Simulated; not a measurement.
# MoS2/WS2: band offsets and transmission through a thin layer, part 3 of 6

Aim: the band alignment of MoS2/WS2 and what a thin layer of the second crystal passes. The lead is MoS2 3R layers and the layer set into it WS2 3R layers, on a common net of side 3.17 Å (+0.0 % and +0.0 % against typed lattice constants near PBE's). Layer spacings come from each crystal relaxed along the normal on that net, and the joins take the mean spacing. The first steps treat the bulk crystals alone.

PBE+D3(BJ) DFT, plane waves, PAW files (the session's first sound run).

So far. Step 5 (The bulk crystal and its band edges, crystal WS2 3R …): The searched edges give 0.897 eV, against 0.911 eV on the mesh.

### 6. Transmission through the layer, stack MoS2 12 / WS2 3, barrier thickness 6.02 Å

This step: PBE DFT, plane waves, PAW files; ballistic transmission by layer matching, the first crystal as both leads.

System of this step: MoS2 (12) / WS2 (3). The cell holds 15 atoms: 10 S, 4 Mo and 1 W. Its edges and angles: a = 3.170 Å, b = 3.170 Å, c = 30.006 Å, α = 93.0°, β = 87.0°, γ = 120.0°. Regions: 0: MoS2, 12 atoms (8 S and 4 Mo); 1: WS2, 3 atoms (2 S and 1 W). The structure's axis is c.

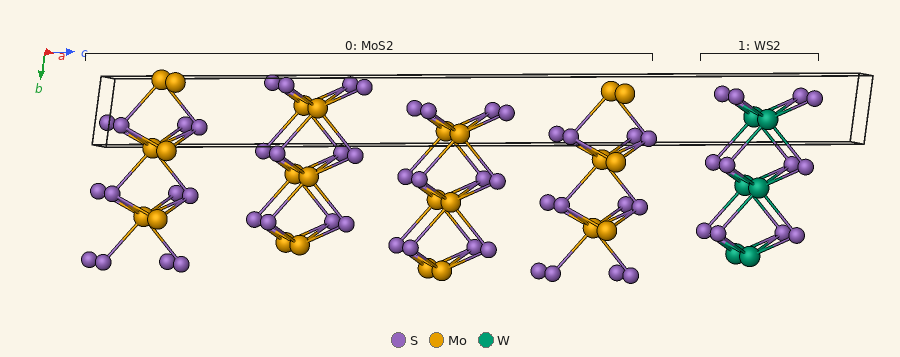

The cell of this step (sulfur purple, molybdenum orange, tungsten teal). Bonds to atoms that aren't drawn are left out. 2×3×1 cells are drawn.

The layer is set into the first crystal, whose middle serves as both leads. T(E) is solved over a window about the lead's gap, at the wavevectors (0, 0) and (0.1823, 0.1849).

The input, input.yaml:

```yaml
crystal:
  lattice:
    - [3.17, 0.0, 0.0]
    - [-1.585, 2.74530053, 0.0]
    - [1.585, -0.9151001767, 29.9502597117]
  atoms:
    - { symbol: S, position: [0.3333333333, 0.6666666667, 0.0] }
    - { symbol: Mo, position: [-0.0173283393, 0.0173283393, 0.0519850178] }
    - { symbol: S, position: [0.2986575114, 0.7013424886, 0.1040274658] }
    - { symbol: S, position: [-0.0665555675, 0.0665555675, 0.1996667026] }
    - { symbol: Mo, position: [0.5827827599, 0.4172172401, 0.2516517204] }
    - { symbol: S, position: [-0.1012313895, 0.1012313895, 0.3036941684] }
    - { symbol: S, position: [0.5335555316, 0.4664444684, 0.3993334053] }
    - { symbol: Mo, position: [0.182893859, 0.817106141, 0.451318423] }
    - { symbol: S, position: [0.4988797096, 0.5011202904, 0.5033608711] }
    - { symbol: S, position: [0.1336666307, 0.8663333693, 0.5990001079] }
    - { symbol: Mo, position: [-0.2169950419, 0.2169950419, 0.6509851256] }
    - { symbol: S, position: [0.0989908088, 0.9010091912, 0.7030275737] }
    - { symbol: S, position: [-0.2663859429, 0.2663859429, 0.7991578286] }
    - { symbol: W, position: [0.3828368922, 0.6171631078, 0.8514893233] }
    - { symbol: S, position: [-0.301289915, 0.301289915, 0.9038697451] }
kpoints:
  mp_grid: { grid: [12, 12, 1] }
scf:
  occupations: { method: fermi_dirac, width: 0.02585 }
  max_iter: 120
hamiltonian:
  xc: pbe
output:
  eigenvalues: true
  transmission:
    leads: [[4, 7]]
    kpoints: [[0.0, 0.0], [0.1823, 0.1849]]
    e_range: [-1.87, 2.33]
    de: 0.05
  write_potential: true
  write_density: true
  volumetric_format: npy
```

On the command line:

```sh
dft run input.yaml --threads 8 --pin off --max-ram 20480MiB --backend cpu --events-out ev --progress --plain --runs-dir out
```

Numbers of over 12 decimals in the logs are rounded to 6 here.

What it wrote:

```text
Warning: crystal.symmetry: narrowed to the stabiliser of the k-point mesh — unitary ops 6 → 2; excluded 4 operations that carry a point of the 12×12×1 mesh (shift [0, 0, 0]) off the mesh (the run samples exactly the mesh kpoints.mp_grid names, as under crystal.symmetry.detect: false, and its converged state has the mesh's symmetry, not the crystal's; ε∞, the Born charges and the force constants of a linear response (`dielectric:` by the response, `phonons.method: dfpt`) are averaged over those of the crystal's operations that the state keeps within a tolerance, where `mesh_tensors`, `unaveraged_element` or `gamma_mean_max_change_ev_ang2` stands beside them; [rest of the remark cut]
[...]
Crystal: 15 atoms, lattice volume = 260.645 Å³
Basis set: ecut = 420 eV, 5081 PW (Γ)
Bands: 80, of which v1, the nominal top of the filled ones, is band 65 counted from 1 (64 counted from 0)
Symmetry: 2 space group operations
k-points: 43 of 144 (time reversal used)
[...]
SCF iter   1: F=—  HF=-39242.281218 eV  |F-HF|=—  |Δ(HF+E_count)|=         —  Δρ=5.53e-3  dr2=5.53e-2  ethr=1.77e-3  ⟨swp⟩=6.1  Hψ=14184  notcnv=0
[...]
SCF iter   7: F=-39242.305271 eV  HF=-39242.305271 eV  |F-HF|=7.37e-9  |Δ(HF+E_count)|=   1.89e-7  Δρ=2.49e-6  dr2=2.17e-8  ethr=7.69e-11  ⟨swp⟩=8.3  Hψ=11425  notcnv=0
SCF 1 converged in 7 iterations: F = -39242.305271 eV  dr2 = 2.17e-8
[...]
transmission: 10 of 88 steps passed
transmission: 18 of 88 steps passed
[...]
transmission: 88 of 88 steps passed
SCF converged after 7 iterations
Free energy (F): -39242.305271 eV
[...]
Internal energy: -39242.305271 eV  (E = F + TS)
E sigma→0 (E₀):  -39242.305271 eV
Fermi energy:    12.026152 eV
[...]
--- Band table (eV; the first three rows and the last of 43) ---
  k-point 0: bands = [... 61 lower, 11.2265, 11.2850, 11.5971, 11.6519, 13.5051, 13.5051, 13.5334, 13.5334, ... 11 higher]
  k-point 1: bands = [... 61 lower, 11.1007, 11.1617, 11.3675, 11.4189, 13.4390, 13.4567, 13.4789, 13.4902, ... 11 higher]
  k-point 2: bands = [... 61 lower, 10.6489, 10.7343, 10.7630, 10.8154, 12.9909, 13.1147, 13.2035, 13.3091, ... 11 higher]
  k-point 42: bands = [... 61 lower, 10.0713, 10.1458, 10.1801, 10.2199, 13.0556, 13.0694, 13.0899, 13.1079, ... 11 higher]
--- Transmission ---
  basis      : 85 plane waves across, 44 finite elements along
  points     : 2, as listed
  energies   : 85 from -1.870000 to 2.330000 eV about the Fermi level, 0.050000 eV apart; the leads are filled to 0.000000 eV, and channels, transmission and decay are at -0.020000 eV
  crystal 0  : S2Mo1, at the sites [4, 7], period 5.9801 Å, over 23.92 Å; its Hamiltonian steps by up to 2.5 meV
    offset         : up to 0.0000 Å between an atom of the period and one for which it stands
    channels       : 0.000000e0 a spin
    conductance    : none, the energies end too early or step too widely for 300 K: set another output.transmission.e_range or a lower de, or, where they end at an eighth of basis.ecutwfc, a higher one
    slowest decay  : 0.2028 /Å at (0.1823, 0.1849)
  junction   : crystal 0 to crystal 0, 10.53 to 34.50 Å
    transmission   : 0.000000e0 a spin
[...]
```

It took 13 s on 8 threads of Intel Xeon at 2.70GHz, shared host; peak memory 1.6 GiB; 91 s of CPU time.

This step gave:

```yaml
free_energy: -39242.3053 eV
fermi_energy: 12.03 eV
potential_step_in_the_lower_lead: 2.5 meV
slowest_decay_in_the_lead_at_its_filling_level: 0.2028 Å⁻¹
```

One spin. Transmission, mean over the listed wavevectors against energy, zero at the Fermi level:

```
energy (eV)  transmission, mean over the listed wavevectors
    -1.7700                                           0.483
    -1.5200                                               0
    -1.2700                                           0.465
    -1.1700                                           0.466
    -1.0200                                           0.464
    -0.7700                                           0.451
    -0.5200                                           0.402
    -0.2700                                               0
    -0.0200                                               0
     0.2300                                               0
     0.4800                                           0.294
     0.7300                                           0.398
     0.7800                                           0.402
     0.9800                                           0.246
     1.2300                                               0
     1.3300                                           0.300
     1.4800                                         0.00126
     1.7300                                         0.00662
     1.8800                                           0.167
     1.9800                                               0
     2.2300                                               0
```

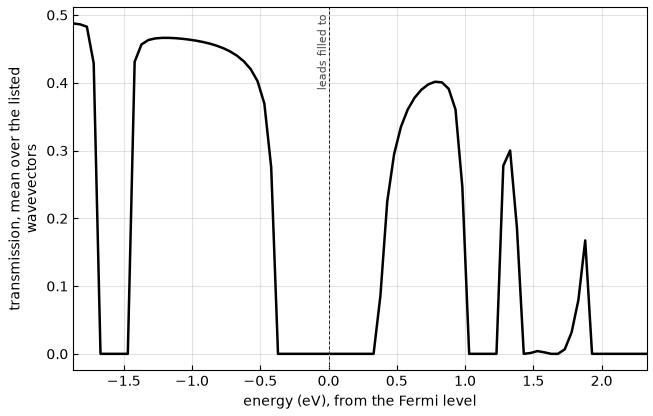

Transmission, mean over the listed wavevectors, plotted against energy.

Lower lead, k parallel (0, 0); values up to 1.5 1/Å, a degenerate pair printed once or twice; energies at which all values exceed this have no row. The Im kz of the slowest decaying states by energy, zero at the Fermi level:

```
energy (eV)  decay 1 (Å⁻¹)  decay 2 (Å⁻¹)  decay 3 (Å⁻¹)  decay 4 (Å⁻¹)
     -1.520         0.0229          0.730          0.950           1.08
     -1.020          0.744          0.910           1.00           1.49
     -0.520          0.735          0.861          0.917           1.45
     -0.020          0.348          0.707          0.792          0.799
      0.480          0.611          0.661          0.661          0.713
      0.980          0.576          0.589          0.589          0.629
      1.480          0.485          0.635           1.26              -
      1.980          0.221          0.564          0.633           1.21
```

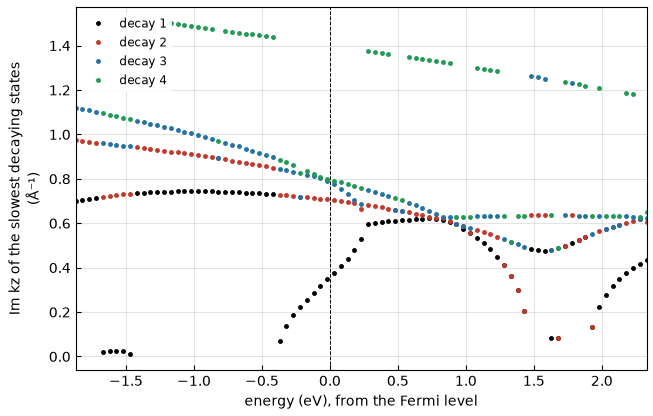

Im kz of the slowest decaying states against energy.

Lower lead, k parallel (0.1823, 0.1849); values up to 1.5 1/Å, a degenerate pair printed once or twice; energies at which all values exceed this have no row. Table of Im kz of the slowest decaying states by energy, zero at the Fermi level:

```
energy (eV)  decay 1 (Å⁻¹)  decay 2 (Å⁻¹)  decay 3 (Å⁻¹)  decay 4 (Å⁻¹)
     -1.520          0.254          0.504          0.506           1.03
     -1.020          0.279          0.535          0.572           1.04
     -0.520          0.265          0.560          0.624           1.04
     -0.020          0.203          0.596          0.722          0.988
      0.480          0.590          0.591          0.882          0.890
      0.980          0.372          0.378          0.873          0.882
      1.480         0.0668          0.203          0.448          0.838
      1.980          0.167          0.171          0.455          0.795
```

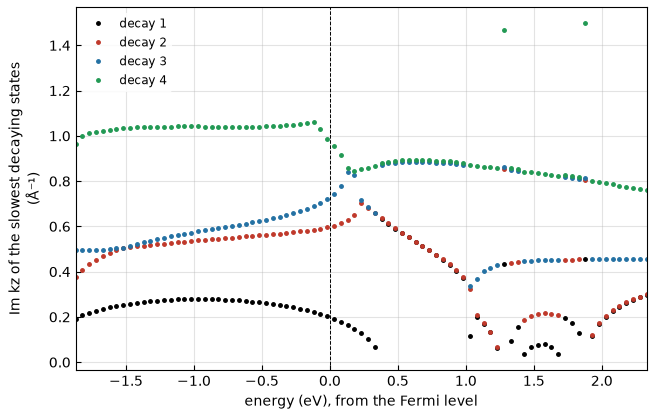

Im kz of the slowest decaying states, plotted against energy.

At the listed wavevectors the lead's channels close after -0.42 eV and open again at +0.38 eV (grid energies). At +0.58 eV, 0.2 eV over the upper of these grid energies, the mean transmission is 0.36, and at -0.62 eV it is 0.43. In the worse lead the potential repeats within 2.5 meV, which the program lets pass.

### 7. Transmission through the layer, stack MoS2 12 / WS2 6, barrier thickness 12.05 Å

System of this step: MoS2 (12) / WS2 (6). The cell holds 18 atoms: 12 S, 4 Mo and 2 W. Its edges and angles: a = 3.170 Å, b = 3.170 Å, c = 35.980 Å, α = 90.0°, β = 90.0°, γ = 120.0°. Regions: 0: MoS2, 12 atoms (8 S and 4 Mo); 1: WS2, 6 atoms (4 S and 2 W). The structure's axis is c.

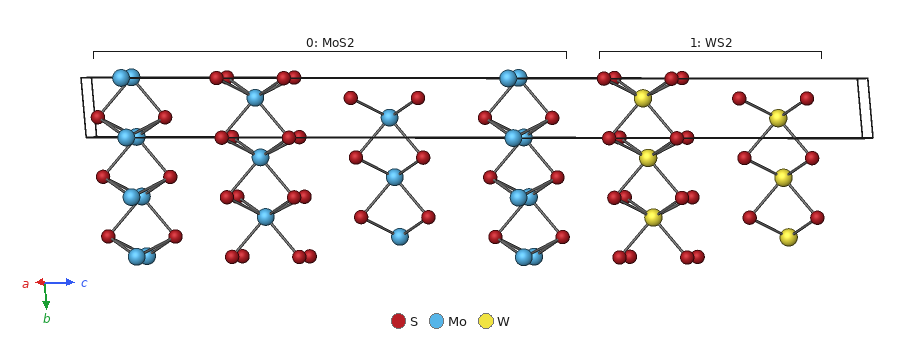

The cell of this step (sulfur red, molybdenum blue, tungsten yellow). Bonds to atoms that aren't drawn are left out. 1×3×1 cells are drawn. Some periodic images of atoms are drawn too.

A thicker layer on the same net, with the same lead.

The input, input.yaml:

```yaml
crystal:
  lattice:
    - [3.17, 0.0, 0.0]
    - [-1.585, 2.74530053, 0.0]
    - [0.0, 0.0, 35.9802410252]
  atoms:
    - { symbol: S, position: [0.3333333333, 0.6666666667, 0.0] }
    - { symbol: Mo, position: [0.0, 0.0, 0.0432727725] }
    - { symbol: S, position: [0.3333333333, 0.6666666667, 0.0865933504] }
    - { symbol: S, position: [0.0, 0.0, 0.1662042674] }
    - { symbol: Mo, position: [0.6666666667, 0.3333333333, 0.2094770398] }
    - { symbol: S, position: [0.0, 0.0, 0.2527976177] }
    - { symbol: S, position: [0.6666666667, 0.3333333333, 0.3324085347] }
    - { symbol: Mo, position: [0.3333333333, 0.6666666667, 0.3756813072] }
    - { symbol: S, position: [0.6666666667, 0.3333333333, 0.4190018851] }
    - { symbol: S, position: [0.3333333333, 0.6666666667, 0.4986128021] }
    - { symbol: Mo, position: [0.0, 0.0, 0.5418855746] }
    - { symbol: S, position: [0.3333333333, 0.6666666667, 0.5852061525] }
    - { symbol: S, position: [0.0, 0.0, 0.6652257971] }
    - { symbol: W, position: [0.6666666667, 0.3333333333, 0.7087869799] }
    - { symbol: S, position: [0.0, 0.0, 0.7523888901] }
    - { symbol: S, position: [0.6666666667, 0.3333333333, 0.8328172624] }
    - { symbol: W, position: [0.3333333333, 0.6666666667, 0.8763784452] }
    - { symbol: S, position: [0.6666666667, 0.3333333333, 0.9199803553] }
kpoints:
  mp_grid: { grid: [12, 12, 1] }
scf:
  occupations: { method: fermi_dirac, width: 0.02585 }
  max_iter: 120
hamiltonian:
  xc: pbe
output:
  eigenvalues: true
  transmission:
    leads: [[4, 7]]
    kpoints: [[0.0, 0.0], [0.1823, 0.1849]]
    e_range: [-1.87, 2.33]
    de: 0.05
  write_potential: true
  write_density: true
  volumetric_format: npy
  elf: true
```

What it wrote:

```text
[...]
Crystal: 18 atoms, lattice volume = 313.122 Å³
Basis set: ecut = 420 eV, 6109 PW (Γ)
Bands: 96, of which v1, the nominal top of the filled ones, is band 78 counted from 1 (77 counted from 0)
Symmetry: 6 space group operations
[...]
k-points: 19 of 144 (time reversal used)
[...]
SCF iter   1: F=—  HF=-51433.631879 eV  |F-HF|=—  |Δ(HF+E_count)|=         —  Δρ=5.45e-3  dr2=6.77e-2  ethr=1.77e-3  ⟨swp⟩=6.1  Hψ=7556  notcnv=0
[...]
SCF iter   7: F=-51433.660602 eV  HF=-51433.660602 eV  |F-HF|=5.42e-9  |Δ(HF+E_count)|=   2.21e-7  Δρ=2.78e-6  dr2=4.56e-8  ethr=6.41e-11  ⟨swp⟩=8.4  Hψ=6405  notcnv=0
SCF 1 converged in 7 iterations: F = -51433.660602 eV  dr2 = 4.56e-8
[...]
transmission: 26 of 108 steps passed
transmission: 42 of 108 steps passed
[...]
transmission: 108 of 108 steps passed
SCF converged after 7 iterations
Free energy (F): -51433.660602 eV
[...]
Internal energy: -51433.660602 eV  (E = F + TS)
E sigma→0 (E₀):  -51433.660602 eV
Entropy (-TS):   -0.000000 eV (-0.000 meV/atom)
Fermi energy:    12.109922 eV
[...]
--- Band table (eV; the first three rows and the last of 19) ---
  k-point 0: bands = [... 74 lower, 11.2458, 11.5964, 11.6203, 11.7571, 13.5643, 13.5643, 13.5920, 13.5920, ... 14 higher]
  k-point 1: bands = [... 74 lower, 11.1450, 11.3911, 11.4084, 11.5126, 13.4976, 13.5171, 13.5369, 13.5497, ... 14 higher]
  k-point 2: bands = [... 74 lower, 10.7675, 10.8073, 10.8405, 10.8951, 13.0563, 13.1661, 13.2412, 13.3680, ... 14 higher]
  k-point 18: bands = [... 74 lower, 10.8511, 10.8535, 11.0432, 11.0492, 12.5482, 12.5520, 12.5558, 12.5592, ... 14 higher]
--- Transmission ---
  basis      : 85 plane waves across, 54 finite elements along
  points     : 2, as listed
[...]
channels       : 0.000000e0 a spin
[...]
slowest decay  : 0.1974 /Å at (0.1823, 0.1849)
  junction   : crystal 0 to crystal 0, 10.53 to 40.53 Å
    transmission   : 0.000000e0 a spin
[...]
```

It took 15 s on 8 threads; peak memory 1.6 GiB; 1.7 min of CPU time.

This step gave:

- free energy: -51433.6606 eV
- Fermi energy: 12.11 eV
- potential step in the lower lead: 4.1 meV

One spin. The transmission, mean over the listed wavevectors by energy, zero at the Fermi level:

```
energy (eV)  transmission, mean over the listed wavevectors
     -1.820                                           0.446
     -1.620                                               0
     -1.420                                           0.351
     -1.220                                           0.411
     -1.020                                           0.434
     -0.820                                           0.466
     -0.620                                           0.500
     -0.420                                           0.108
     -0.220                                               0
     -0.020                                               0
      0.180                                               0
      0.380                                          0.0278
      0.580                                           0.196
      0.780                                           0.368
      0.930                                           0.429
      0.980                                         0.00183
      1.180                                               0
      1.280                                           0.146
      1.380                                          0.0140
      1.580                                               0
      1.780                                           0.123
      1.830                                           0.321
      1.980                                               0
      2.180                                               0
```

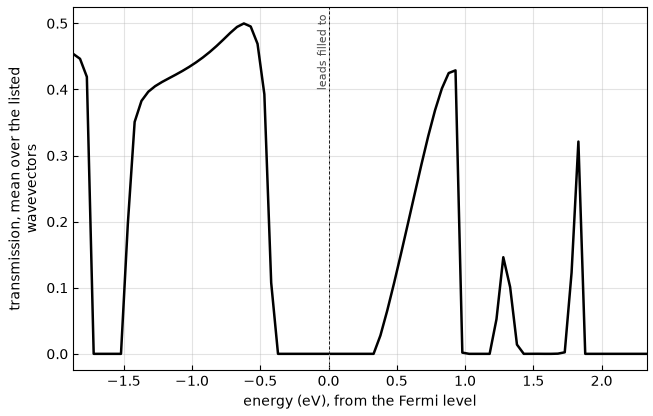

Transmission, mean over the listed wavevectors against energy.

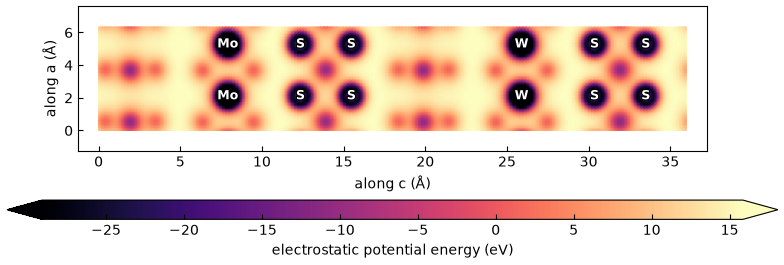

Electrostatic potential energy in the ca plane at fractional y = 0.333, with atoms of Mo and S and W within 0.2 Å of it. With pseudopotentials it is smooth inside the atoms' cores, unlike the true potential.

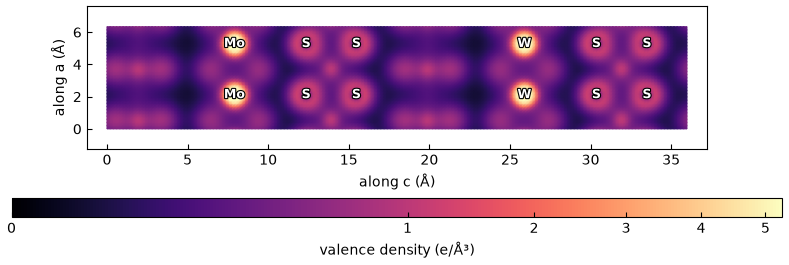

Valence density in the ca plane at fractional y = 0.333, with atoms of Mo and S and W within 0.2 Å of it. It is the smooth field of the valence electrons, not physical close to the nuclei. The colour scale is stretched toward low values.

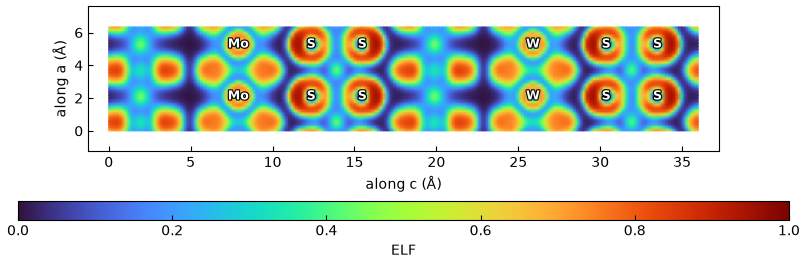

ELF in the ca plane at fractional y = 0.333, with atoms of Mo and S and W within 0.2 Å of it. It is the smooth field of the valence electrons, not physical close to the nuclei.

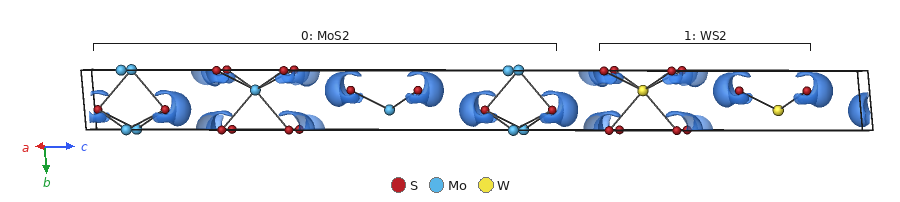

Surface of ELF = 0.85. Bonds to atoms that aren't drawn are left out.

At the listed wavevectors the lead's channels close after -0.42 eV and open again at +0.38 eV (grid energies). At +0.58 eV, 0.2 eV over the upper of these grid energies, the mean transmission is 0.20, and at -0.62 eV it is 0.50. In the worse lead the potential repeats within 4.1 meV, which the program lets pass.

[end of part 3 of 6]

[Logs are printed without paths, hosts, clocks, repeated set-up lines and the standing remarks that a program may print on its own settings, such as how far it seeks lower states.]

[Hosts, paths, dates, database ids (printed as entryN), source tags and the programs' standing remarks are cut or masked in the printed files.]
